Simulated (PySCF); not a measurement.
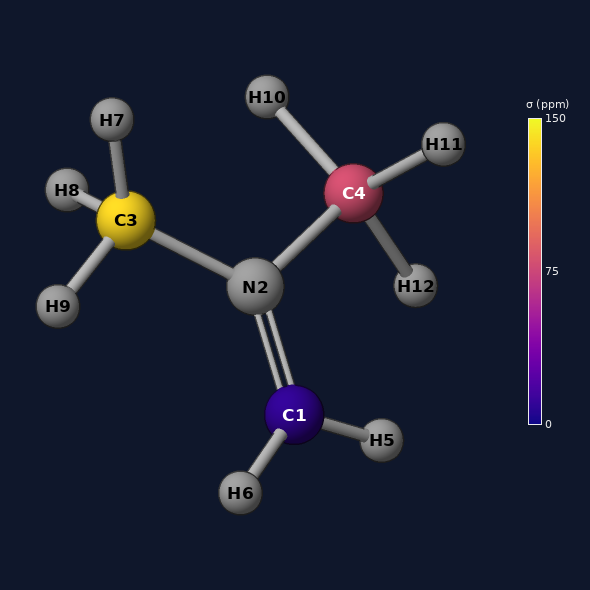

Atoms are coloured by their isotropic NMR shieldings (C only, the others grey). The species has charge +1 and is a spin singlet. Geometry: a distorted geometry made from a computed GFN2-xTB structure, not a minimum. Level of theory: GIAO PBE0/pcSseg-1 NMR shielding, non-relativistic, gas phase (PySCF 2.14.0).

Give the isotropic NMR shieldings of the C atoms atom by atom.

```csv
atom,σ (ppm)
C1,10.4
C3,138.0
C4,79.9
```

The PBE0/pcSseg-1 NMR shielding run behind this (12 atoms in its input) took 5.2 s (wall time) on one thread (processor not recorded).
